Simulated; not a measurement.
**Single-point calculation of CsBiI₃**

- system: CsBiI₃ (5 atoms in the cell)
- method: DFT, PBEsol, plane waves, PAW, no spin polarisation

The structure is a generated one, with these elements put on the sites of a known structure type; it need not be a known phase.

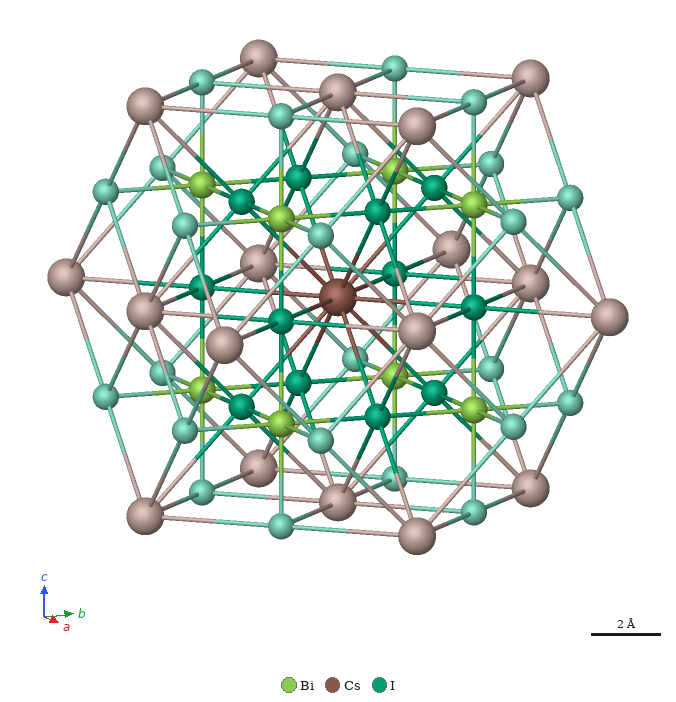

The structure (ball-and-stick view of the cell of the calculation, seen slightly off an axis; neighbours outside the cell are drawn fainter). Near neighbours in the crystal (not all of them lie inside the picture): Bi has 6 I at 3.03 Å; Cs has 12 I at 4.28 Å; I has 2 Bi at 3.03 Å and 4 Cs at 4.28 Å.

**Input file**
```yaml
crystal:
  lattice:
    - [6.058079, 0.0, 0.0]
    - [0.0, 6.058079, 0.0]
    - [0.0, 0.0, 6.058079]
  atoms:
    - { symbol: Bi, position: [0.0, 0.0, 0.0] }
    - { symbol: Cs, position: [0.5, 0.5, 0.5] }
    - { symbol: I, position: [0.5, 0.0, 0.0] }
    - { symbol: I, position: [0.0, 0.5, 0.0] }
    - { symbol: I, position: [0.0, 0.0, 0.5] }
  symmetry: { tolerance: 0.0003 }
kpoints:
  mp_grid: { grid: [1, 1, 1], shift: [0, 0, 0] }
magnetization:
  spin_polarized: false
scf:
  occupations: { method: methfessel_paxton, width: 0.15 }
hamiltonian:
  pseudopotentials: { kind: paw }
  xc: pbesol
basis:
  ecutwfc: 420
output:
  forces: true
  stress: true
  eigenvalues: true
```

Run on 1 thread of Arm Neoverse V1, 24 GiB of memory available, shared host.

Launch command:
```bash
dft run input.yaml --threads 1 --pin off --max-ram 2560MiB --backend cpu --events-out ev --progress --plain --runs-dir out
```

**Log**
```
Engine: dft, aarch64-unknown-linux-gnu
Pseudopotentials: kind: paw
Pseudopotential: Bi, paw, valence charge 15, recommended cutoff 420 eV (normal), Bi.paw
Pseudopotential: Cs, paw, valence charge 9, recommended cutoff 420 eV (normal), Cs.paw
Pseudopotential: I, paw, valence charge 17, recommended cutoff 420 eV (normal), I.paw
Functional definition: PBEsol
  exchange = pbesol_x
  correlation = pbesol_c
Crystal: 5 atoms, lattice volume = 222.333 Å³
Basis set: ecut = 420 eV, 4385 PW (Γ), exchange–correlation on 90×90×90 points (8 copies of the dense FFT grid, shifted against one another)
Bands: 45, of which v1, the nominal top of the filled ones, is band 38 counted from 1 (37 counted from 0)
Symmetry: 48 space group operations
Space group: Pm-3m (ITA 221), of the structure as read, at distance tolerance 1.8e-3 Å
k-points: 1
Non-local potential: Bi, projectors of the file, l = 0: 2, l = 1: 2, l = 2: 2, l = 3: 2
Non-local potential: Cs, projectors of the file, l = 0: 3, l = 1: 2, l = 2: 2, l = 3: 2
Non-local potential: I, projectors of the file, l = 0: 2, l = 1: 2, l = 2: 2, l = 3: 2
PAW form: soft (Blöchl's): semilocal exchange-correlation on the pseudo side does not see the compensation charge
PAW frozen core: Bi, regenerated for the run's functional, and the local potential with it (the file was generated under x = pbe(κ = 0.804, μ = 0.2195149727645171), c = pbe(β = 0.06672455060314922))
PAW frozen core: Cs, regenerated for the run's functional, and the local potential with it (the file was generated under x = pbe(κ = 0.804, μ = 0.2195149727645171), c = pbe(β = 0.06672455060314922))
PAW frozen core: I, regenerated for the run's functional, and the local potential with it (the file was generated under x = pbe(κ = 0.804, μ = 0.2195149727645171), c = pbe(β = 0.06672455060314922))
PAW one-centre angular grid: Bi, 590 points (default); XC on 64 Gauss nodes
PAW one-centre angular grid: Cs, 194 points (default); XC on 64 Gauss nodes
PAW one-centre angular grid: I, 590 points (default); XC on 64 Gauss nodes
Initial density: superposition of atomic densities (neutral atoms: chi_scale 0, normalization atom), corrected by the library's trained network
Initial wavefunctions: pseudopotential atomic-orbital guess
Functional: x = pbesol(κ = 0.804, μ = 0.12345679012345678), c = pbesol(β = 0.046)
SCF iter   1: F=—  HF=-40129.751979 eV  |F-HF|=—  |Δ(HF+E_count)|=         —  Δρ=9.79e-3  dr2=1.09e0  ethr=1.77e-3  ⟨swp⟩=13.0  Hψ=218  notcnv=0
preconditioner: auto → LDOS  [insulator: Δε(μ)=0.805 eV  Ē_g=8.121 eV  σ=0.150 eV  W_gap=0.50  n_scr=32 (ndim 8)  ℏωp=12.9 eV  f_vac=0.112  D(μ)=11.28/eV (n_scr^D=92)  ε∞_Penn≈3.5  β→1.0]
SCF iter   2: F=—  HF=-40129.400843 eV  |F-HF|=—  |Δ(HF+E_count)|=   3.51e-1  S|Δr|=    0.00e0  Δρ=1.05e-2  dr2=6.74e-1  ethr=1.46e-3  ⟨swp⟩=4.0  Hψ=92  notcnv=0
SCF iter   3: F=—  HF=-40129.215946 eV  |F-HF|=—  |Δ(HF+E_count)|=   1.85e-1  S|Δr|=    0.00e0  Δρ=4.39e-3  dr2=1.47e-1  ethr=8.99e-4  ⟨swp⟩=3.0  Hψ=88  notcnv=0
SCF iter   4: F=—  HF=-40129.229884 eV  |F-HF|=—  |Δ(HF+E_count)|=   1.39e-2  S|Δr|=    0.00e0  Δρ=2.99e-3  dr2=6.54e-2  ethr=1.96e-4  ⟨swp⟩=2.0  Hψ=64  notcnv=0
SCF iter   5: F=—  HF=-40129.280300 eV  |F-HF|=—  |Δ(HF+E_count)|=   5.04e-2  S|Δr|=    0.00e0  Δρ=2.15e-3  dr2=1.63e-2  ethr=8.72e-5  ⟨swp⟩=2.0  Hψ=63  notcnv=0
SCF iter   6: F=—  HF=-40129.300343 eV  |F-HF|=—  |Δ(HF+E_count)|=   2.00e-2  S|Δr|=    0.00e0  Δρ=1.01e-3  dr2=3.85e-3  ethr=2.17e-5  ⟨swp⟩=2.0  Hψ=85  notcnv=0
SCF iter   7: F=—  HF=-40129.302149 eV  |F-HF|=—  |Δ(HF+E_count)|=   1.81e-3  S|Δr|=    0.00e0  Δρ=3.65e-4  dr2=3.77e-4  ethr=5.14e-6  ⟨swp⟩=2.0  Hψ=83  notcnv=0
SCF iter   8: F=—  HF=-40129.302520 eV  |F-HF|=—  |Δ(HF+E_count)|=   3.71e-4  S|Δr|=    0.00e0  Δρ=1.21e-4  dr2=4.83e-5  ethr=5.03e-7  ⟨swp⟩=2.0  Hψ=68  notcnv=0
SCF iter   9: F=—  HF=-40129.302554 eV  |F-HF|=—  |Δ(HF+E_count)|=   3.47e-5  S|Δr|=    0.00e0  Δρ=3.00e-5  dr2=2.21e-6  ethr=6.44e-8  ⟨swp⟩=3.0  Hψ=69  notcnv=0
SCF iter  10: F=-40129.302558 eV  HF=-40129.302558 eV  |F-HF|=1.05e-7  |Δ(HF+E_count)|=   3.65e-6  S|Δr|=    0.00e0  Δρ=5.64e-6  dr2=6.72e-8  ethr=1.33e-10  ⟨swp⟩=6.0  Hψ=216  notcnv=0
SCF 1 converged in 10 iterations: F = -40129.302558 eV  dr2 = 6.72e-8
  greatest PAW one-centre occupation: 0.999 electrons in one spin orbital (limit 2), on the I atom at site 4 (counted from 0), in its partial waves of l = 2
```

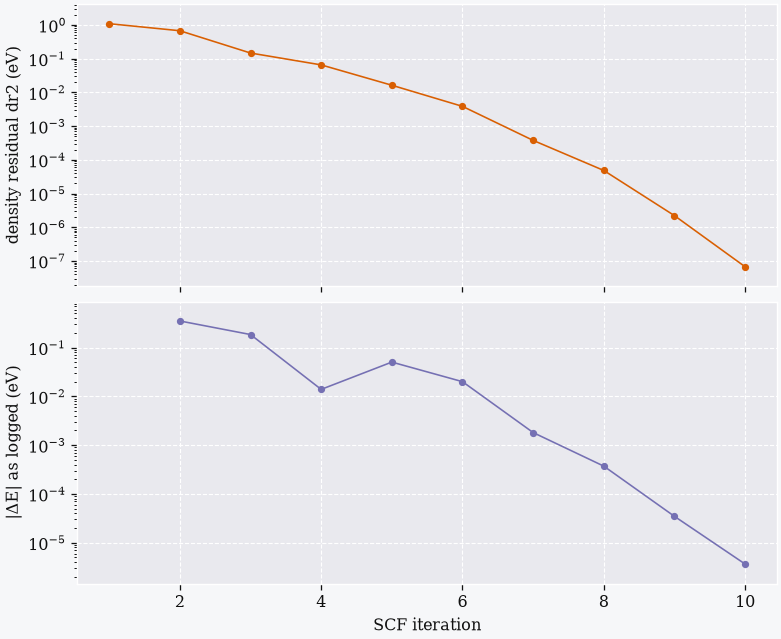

Convergence of the self-consistent field: density residual dr2 and size of the energy change against the SCF iteration. The residual falls at every step.

```
SCF converged after 10 iterations
Stability not checked: this state was not tested for a lower state beside it, because cold or Methfessel-Paxton smearing, or corrected tetrahedra, fill the levels in a way that the test cannot read (fill_not_monotonic; see scf.lower_state_search)
Free energy (F): -40129.302558 eV
Harris-Foulkes:  -40129.302558 eV  (|F-HF|=1.05e-7)
Internal energy: -40129.260244 eV  (E = F + TS)
E sigma→0 (E₀):  -40129.291979 eV
Entropy (-TS):   -0.042314 eV (-8.463 meV/atom)
Fermi energy:    8.401367 eV
--- Per-component energies (eV) ---
  E_band       = -1405.926109
  E_kinetic    = 1011.622138
  E_local      = -9147.182981  (includes V_loc(G=0)·N_el)
  E_nonlocal   = 324.553850
  E_hartree    = 4308.117055
  E_xc         = -705.530832
  E_vxc        = -656.664792  (∫ρ·V_xc dr)
  E_paw        = -29699.147836  (= ΣΔE_a)
  E_vpaw       = -1554.483233  (= ΣTr[D̂ρ^β])
  E_aug_tail   = -0.000421  (compensation charges beyond the density's cutoff)
  E_ewald      = -6223.161555
  E_core_change = 1.470338  (= ΣΔE_core)
  E_smearing   = -0.042314  (= −TS)
  E_closure    = -0.000000  (closes the sum)
  Σ components = -40129.302558   (vs F -40129.302558, Δ=0.00e0)
--- Forces (eV/Å), atoms counted from 1 ---
  atom   1  Bi     0.00000000    -0.00000000     0.00000000
  atom   2  Cs    -0.00000000     0.00000000     0.00000000
  atom   3  I     -0.00000000    -0.00000000     0.00000000
  atom   4  I      0.00000000     0.00000000     0.00000000
  atom   5  I     -0.00000000     0.00000000     0.00000000
  max |Σ_I F_I| component: 9.48e-25 eV/Å
--- Stress (GPa, compression-positive) ---
       -0.079737      -0.000000       0.000000
       -0.000000      -0.079737       0.000000
       -0.000000       0.000000      -0.079737
  P = ⅓ Tr σ = -0.0797 GPa (-0.797 kbar)
--- Band table (eV) ---
  k-point 0: bands = ["-39.4754", "-39.4749", "-39.4749", "-39.3907", "-39.3907", "-39.3907", "-39.3899", "-39.3899", "-39.3899", "-39.1359", "-39.1359", "-39.1359", "-39.1354", "-39.1354", "-39.1350", "-18.5557", "-18.5557", "-18.5273", "-18.5273", "-18.5273", "-15.0466", "-8.5194", "-6.8116", "-6.8116", "-4.3027", "-1.9136", "-1.9136", "-1.9136", "0.1275", "0.1275", "0.1275", "3.6075", "3.6075", "3.6075", "3.7127", "3.7127", "3.7127", "8.4014", "9.3043", "9.3043", "9.3405", "9.3405", "9.3405", "9.7255", "9.7255"]
```

**Key numbers**

- outcome: converged
- space group (tolerance 0.01 Å): Pm-3m (221)
- electrons treated: 75
- free energy: −40129.3026 eV
- Fermi energy: 8.401 eV
- pressure: −0.08 GPa
- largest force (length of the vector): under 0.001 eV/Å
- wall time: 2.3 s
- peak memory: 0.38 GiB

**Notes**

Settings chosen away from the usual ones: scf.occupations.method set to methfessel_paxton (from fermi_dirac); scf.occupations.width set to 0.15 (from 0.1128); kpoints.mp_grid.grid set to [1, 1, 1] (from [3, 3, 3]). These settings are looser than, or depart from, a standard set-up, so the numbers are not reference values for this system. Spin–orbit coupling is left out, which matters for Bi. The cell holds an odd number of electrons but the run has no spin polarisation, so it comes out as a metal.
